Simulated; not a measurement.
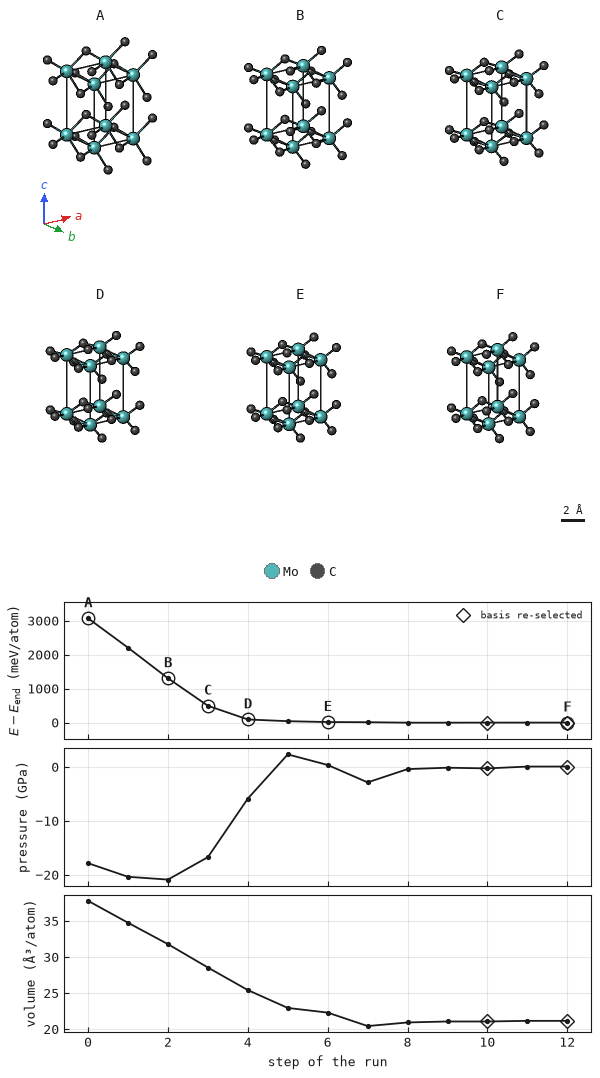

Frames of a relaxation of a crystal of MoC$_{2}$ (a generated structure, set up in P-4m2) (coarse preliminary run), marked on the history of the run. Style: ball-and-stick. Shown: the cell of the calculation, from a free direction.

All numbers below come from DFT PBE, scalar-relativistic, plane waves, PAW. (plane-wave cutoff 420 eV; k-point mesh 4 × 4 × 4; occupations gaussian; smearing width 0.1 eV; no spin polarisation; cell and atoms relaxed; force threshold 0.04 eV/Å; at most 70 steps)

What happens along the run?

The largest moves relative to the cell, 0.45 Å, are those of C atoms. Mo stays in place. Cell: a = b 4.313 → 3.412 Å (−20.9 %), c 6.099 → 5.453 Å (−10.6 %). Volume −44.0 %. Some distances before and after: C–Mo 2.641 → 1.937 Å. Bond angles that change, for instance: C–Mo–C 109.5° → 123.5°, Mo–C–Mo 109.5° → 123.5°, C–Mo–C 109.5° → 103.0°. The space group stays P-4m2 (No. 115). After 10 accepted moves (12 points after the start) the energy has fallen by 3073 meV per atom. Largest force component: 3.7 eV/Å at the start, under 0.0001 eV/Å at the end. The pressure goes from −17.83 to 0.09 GPa. At 2 points the geometry stayed and the basis and grid were re-selected for the new cell (energy shift of 2.3 meV per atom at most each time). Energy changes below include the shifts from bases selected anew. From step 0 to 2: C atoms move most (0.37 Å), volume −15.9 %, energy −1766 meV per atom. From step 2 to 3: C atoms move most (0.18 Å), volume −10.2 %, energy −810 meV per atom. From step 3 to 4: C atoms move most (0.12 Å), volume −11.0 %, energy −404 meV per atom. From step 4 to 6: C atoms move most (0.10 Å), volume −12.3 %, energy −75.9 meV per atom. From step 6 to 12: C atoms move most (0.09 Å), volume −5.1 %, energy −16.7 meV per atom.

```
step  E − E(0), meV/atom  largest force component, eV/Å  pressure, GPa  volume, Å³/atom                      note
   0                0.00                         3.6900         -17.83           37.808                          
   1             -865.29                         4.0856         -20.35           34.768                          
   2            -1766.16                         3.7173         -20.87           31.799                          
   3            -2575.97                         2.1998         -16.70           28.560                          
   4            -2979.98                         0.1619          -5.85           25.430                          
   5            -3030.42                         0.7982           2.35           22.954                          
   6            -3055.87                         0.5386           0.38           22.308                          
   7            -3060.95                         0.7252          -2.84           20.439                          
   8            -3074.45                         0.0764          -0.38           20.940                          
   9            -3074.60                         0.0103          -0.12           21.075                          
  10            -3072.29                         0.0098          -0.25           21.075  same geometry, new basis
  11            -3072.48                         0.0000           0.09           21.162                          
  12            -3072.57                         0.0000           0.09           21.162  same geometry, new basis
```

The PBE cell relaxation behind this (3 atoms in its input) needed 41 s of wall time on one thread of Arm Neoverse V1, with a peak memory of 0.36 GiB. The command was `dft run input.yaml --threads 1 --pin off --max-ram 2560MiB --backend cpu --events-out ev --progress --plain --runs-dir out`. The host was shared with other jobs. The program was a development build.
